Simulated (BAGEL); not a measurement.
# singlet MgCl+ at 6 levels

Wanted: a comparison of 6 runs (HF/STO-3G, B3LYP/6-31G*, B3LYP/def2-TZVPPD, PBE0/def2-TZVPPD, CASPT2(8,8)/6-31G*, RI-MP2/def2-TZVPPD) of singlet MgCl+. 

The results are computed with BAGEL 1.2.2.

**1. The system as given**

MgCl+: 2 atoms, total charge +1, spin state singlet. As SMILES of the parent species, `[Mg][Cl]`. The shape is that of a PBE0-D4/def2-TZVP optimisation. That shape belongs to the parent species and isn't relaxed for this state.

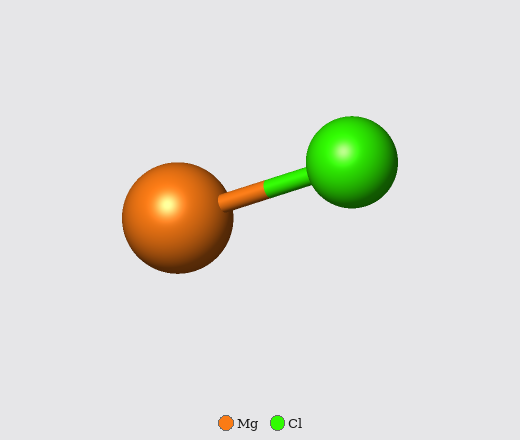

Viewed from a chosen angle; magnesium orange, chlorine green.

**2. The energy at HF/STO-3G (density fitting with qzvpp-jkfit) (run 1)**

Contents of job.json:

```json
{ "bagel" : [

{
  "title" : "molecule",
  "basis" : "sto-3g",
  "df_basis" : "qzvpp-jkfit",
  "angstrom" : "true",
  "geometry" : [
    { "atom" : "Mg", "xyz" : [    0.955300,   -0.365300,    0.475300 ] },
    { "atom" : "Cl", "xyz" : [   -0.925900,    0.305200,   -0.471200 ] }
  ]
},
{ "title" : "hf", "charge" : 1 },
{ "title" : "print", "file" : "orbitals.molden", "orbitals" : "true" }

]}
```

The run is started by

```console
$ BAGEL_NUM_THREADS=1 BAGEL job.json > job.out
```

Standard output:

```text
* using 1 threads per process

  ===============================================================
  ===============================================================

  *** Geometry ***

  { "atom" : "Mg", "xyz" : [      1.805255,     -0.690317,      0.898187 ] },
  { "atom" : "Cl", "xyz" : [     -1.749697,      0.576744,     -0.890439 ] },

  Number of auxiliary basis functions:      240

  Since a DF basis is specified, we compute 2- and 3-index integrals:
    o Being stored without compression. Storage requirement is 0.001 GB

  Number of basis functions:       18
  Number of electrons      :       29

    * METHOD: MOLECULE                             0.03

  *** RHF ***

  === Nuclear Repulsion ===
    48.8458973309

      * DIIS with orbital gradients will be used.

  === RHF iteration (sto-3g) ===
      0       -651.55804578          0.02148263           0.00
      1       -651.60460745          0.00355529           0.00
      2       -651.60520652          0.00043740           0.00
      3       -651.60523853          0.00007249           0.00
      4       -651.60523967          0.00000780           0.00
      5       -651.60523968          0.00000198           0.00
      6       -651.60523968          0.00000038           0.00
      7       -651.60523968          0.00000005           0.00
      8       -651.60523968          0.00000000           0.00
    * SCF iteration converged.

    * Permanent dipole moment:
           (   -4.137726,     1.474774,    -2.081840) a.u.

    * METHOD: HF                                   0.04

    * METHOD: PRINT                                0.00

  ===============================================================
```

Wall time 0.22 s (1 thread of Arm Neoverse V2, shared host).

**3. A single-point energy at B3LYP/6-31G(d) (density fitting with qzvpp-jkfit, spherical functions) (run 2)**

Contents of input.json:

```json
{ "bagel" : [

{
  "title" : "molecule",
  "basis" : "6-31gs.json",
  "df_basis" : "qzvpp-jkfit",
  "angstrom" : true,
  "geometry" : [
    { "atom" : "Mg", "xyz" : [    0.955300,   -0.365300,    0.475300 ] },
    { "atom" : "Cl", "xyz" : [   -0.925900,    0.305200,   -0.471200 ] }
  ]
},
{
  "title" : "ks",
  "xc_func" : "b3lyp",
  "charge" : 1
},
{
  "title" : "print",
  "file" : "orbitals.molden",
  "orbitals" : true
}

]}
```

The basis set 6-31G* is read from a file made from the Basis Set Exchange's data (not shown).

The run is started by

```console
$ BAGEL_NUM_THREADS=1 BAGEL input.json > input.out
```

Standard output:

```text
* using 1 threads per process

  ===============================================================
  ===============================================================

  *** Geometry ***

  { "atom" : "Mg", "xyz" : [      1.805255,     -0.690317,      0.898187 ] },
  { "atom" : "Cl", "xyz" : [     -1.749697,      0.576744,     -0.890439 ] },

  Number of auxiliary basis functions:      240

  Since a DF basis is specified, we compute 2- and 3-index integrals:
    o Being stored without compression. Storage requirement is 0.002 GB

  Number of basis functions:       36
  Number of electrons      :       29

    * METHOD: MOLECULE                             0.04

  *** Kohn-Sham DFT ***

    * Removing 1887 points whose weight is below 1.00e-10
    * Grid points: 27925

  === Nuclear Repulsion ===
    48.8458973309

       - DIIS with orbital gradients will be used.

  === KS iteration (b3lyp / 6-31gs.json) ===
      0       -656.25298660          0.10009753           0.04
      1       -652.71744291          0.14072052           0.03
      2       -658.29960479          0.06566507           0.03
      3       -659.96876733          0.01642537           0.03
      4       -660.02816693          0.00469712           0.03
      5       -660.03099514          0.00111461           0.03
      6       -660.03113176          0.00017726           0.03
      7       -660.03113731          0.00003001           0.03
      8       -660.03113750          0.00000156           0.03
      9       -660.03113750          0.00000013           0.03
     10       -660.03113750          0.00000001           0.03
     11       -660.03113750          0.00000000           0.03
    * SCF iteration converged.

    * Permanent dipole moment:
           (   -3.474653,     1.238442,    -1.748224) a.u.

    * METHOD: KS                                   0.41

    * METHOD: PRINT                                0.00

  ===============================================================
```

It took 0.6 s on 1 thread of Arm Neoverse V2, shared host.

**4. The energy at B3LYP/def2-TZVPPD (density fitting with qzvpp-jkfit) (run 3)**

Contents of calc.json:

```json
{ "bagel" : [

{
  "title" : "molecule",
  "basis" : "def2-tzvppd.json",
  "df_basis" : "qzvpp-jkfit",
  "angstrom" : "true",
  "geometry" : [
    { "atom" : "Mg", "xyz" : [       0.955300,      -0.365300,       0.475300 ] },
    { "atom" : "Cl", "xyz" : [      -0.925900,       0.305200,      -0.471200 ] }
  ]
},

{
  "title" : "ks",
  "xc_func" : "b3lyp",
  "charge" : 1
},

{
  "title" : "print",
  "file" : "orbitals.molden",
  "orbitals" : "true"
}

]}
```

The basis set def2-TZVPPD is read from a file made from the Basis Set Exchange's data (not shown).

The run is started by

```console
$ BAGEL_NUM_THREADS=1 BAGEL calc.json > calc.out
```

Standard output:

```text
* using 1 threads per process

  ===============================================================
  ===============================================================

  *** Geometry ***

  { "atom" : "Mg", "xyz" : [      1.805255,     -0.690317,      0.898187 ] },
  { "atom" : "Cl", "xyz" : [     -1.749697,      0.576744,     -0.890439 ] },

  Number of auxiliary basis functions:      240

  Since a DF basis is specified, we compute 2- and 3-index integrals:
    o Being stored without compression. Storage requirement is 0.014 GB

  Number of basis functions:       86
  Number of electrons      :       29

    * METHOD: MOLECULE                             0.05

  *** Kohn-Sham DFT ***

    * Removing 1887 points whose weight is below 1.00e-10
    * Grid points: 27925

  === Nuclear Repulsion ===
    48.8458973309

       - DIIS with orbital gradients will be used.

  === KS iteration (b3lyp / def2-tzvppd.json) ===
      0       -597.07405004          0.34363279           0.07
      1       -536.90502035          0.37677796           0.06
      2       -504.95542275          0.47284551           0.05
      3       -654.95532335          0.10843396           0.05
      4       -659.26360031          0.05257005           0.05
      5       -659.56198324          0.03931813           0.05
      6       -660.07288260          0.00585224           0.05
      7       -660.08190863          0.00146545           0.05
      8       -660.08242664          0.00062037           0.05
      9       -660.08254673          0.00004386           0.05
     10       -660.08254735          0.00000872           0.05
     11       -660.08254737          0.00000115           0.05
     12       -660.08254737          0.00000039           0.05
     13       -660.08254737          0.00000003           0.05
     14       -660.08254737          0.00000002           0.05
     15       -660.08254737          0.00000001           0.05
    * SCF iteration converged.

    * Permanent dipole moment:
           (   -3.440597,     1.226303,    -1.731089) a.u.

    * METHOD: KS                                   0.94

    * METHOD: PRINT                                0.01

  ===============================================================
```

Run time: 1.2 s. Hardware: 1 thread of Arm Neoverse V2, shared host; peak memory 0.15 GiB.

Runs 4 to 5 aren't shown in full; the table further down has their settings and results.

**5. A single-point energy at RI-MP2/def2-TZVPPD (density fitting with qzvpp-jkfit) (run 6)**

Contents of input.json:

```json
{ "bagel" : [

{
  "title" : "molecule",
  "basis" : "def2-tzvppd.json",
  "df_basis" : "qzvpp-jkfit",
  "angstrom" : true,
  "geometry" : [
    { "atom" : "Mg", "xyz" : [    0.955300,   -0.365300,    0.475300 ] },
    { "atom" : "Cl", "xyz" : [   -0.925900,    0.305200,   -0.471200 ] }
  ]
},
{ "title" : "hf", "charge" : 1 },
{ "title" : "mp2", "charge" : 1, "ncore" : 6 }

]}
```

The basis set def2-TZVPPD is read from a file made from the Basis Set Exchange's data (not shown).

The run is started by

```console
$ BAGEL_NUM_THREADS=1 BAGEL input.json > input.out
```

Standard output:

```text
* using 1 threads per process

  ===============================================================
  ===============================================================

  *** Geometry ***

  { "atom" : "Mg", "xyz" : [      1.805255,     -0.690317,      0.898187 ] },
  { "atom" : "Cl", "xyz" : [     -1.749697,      0.576744,     -0.890439 ] },

  Number of auxiliary basis functions:      240

  Since a DF basis is specified, we compute 2- and 3-index integrals:
    o Being stored without compression. Storage requirement is 0.014 GB

  Number of basis functions:       86
  Number of electrons      :       29

    * METHOD: MOLECULE                             0.05

  *** RHF ***

  === Nuclear Repulsion ===
    48.8458973309

      * DIIS with orbital gradients will be used.

  === RHF iteration (def2-tzvppd.json) ===
      0       -658.85355108          0.01129083           0.01
      1       -658.89872015          0.00535579           0.01
      2       -658.90851577          0.00054421           0.01
      3       -658.90873922          0.00011896           0.01
      4       -658.90875255          0.00002863           0.01
      5       -658.90875361          0.00001122           0.01
      6       -658.90875378          0.00000321           0.01
      7       -658.90875379          0.00000079           0.01
      8       -658.90875379          0.00000022           0.01
      9       -658.90875379          0.00000007           0.01
     10       -658.90875379          0.00000002           0.01
     11       -658.90875379          0.00000001           0.01
    * SCF iteration converged.

    * Permanent dipole moment:
           (   -3.842339,     1.369492,    -1.933220) a.u.

    * METHOD: HF                                   0.22

  *** RHF ***

  === Nuclear Repulsion ===
    48.8458973309

      * DIIS with orbital gradients will be used.

  === RHF iteration (def2-tzvppd.json) ===
      0       -658.90875379          0.00000000           0.01
    * SCF iteration converged.

    * Permanent dipole moment:
           (   -3.842339,     1.369492,    -1.933220) a.u.

  === DF-MP2 calculation ===

    * freezing 6 orbitals
    * 3-index integral transformation done
    * assembly done

      MP2 correlation energy:   -0.3657630872      0.01

      MP2 total energy:       -659.2745168771

    * METHOD: MP2                                  0.04

  ===============================================================
```

Wall time 0.46 s (1 thread of Arm Neoverse V2, shared host).

**6. All runs side by side**

| run | level | iteration cap | active rule | energy (Eh) | HOMO energy (eV) | LUMO energy (eV) | HOMO–LUMO gap (eV) | wall time |
| --- | --- | --- | --- | --- | --- | --- | --- | --- |
| 1 | HF/STO-3G (density fitting with qzvpp-jkfit) | – | – | -651.605240 | -14.37 | -3.35 | 11.02 | 0.22 s |
| 2 | B3LYP/6-31G* (density fitting with qzvpp-jkfit, spherical functions) | – | – | -660.031137 | -13.45 | -10.19 | 3.26 | 0.6 s |
| 3 | B3LYP/def2-TZVPPD (density fitting with qzvpp-jkfit) | – | – | -660.082547 | -13.49 | -10.18 | 3.31 | 1.2 s |
| 4 | PBE0/def2-TZVPPD (density fitting with qzvpp-jkfit) | – | – | -659.792033 | -13.68 | -9.74 | 3.94 | 1.1 s |
| 5 | CASPT2(8,8)/6-31G* (density fitting with qzvpp-jkfit, spherical functions) | 200 | valence | -659.014049 | – | – | – | 4.2 s |
| 6 | RI-MP2/def2-TZVPPD (density fitting with qzvpp-jkfit) | – | – | -659.274517 | – | – | – | 0.46 s |

**7. What came out**

| quantity | value |
| --- | --- |
| run 6: total energy | -659.27452 Eh |
| run 6: correlation energy (6 core orbitals frozen) | -365.8 mEh |

Over runs 1, 2, 3, 4 the HOMO–LUMO gap runs from 3.26 eV (B3LYP/6-31G*) to 11.02 eV (HF/STO-3G). The two ends differ in method and basis. Totals of different functionals can't be ranked against each other. In run 1 the basis is minimal, so the values are rough. All runs together took 7.8 s, the longest 4.2 s.
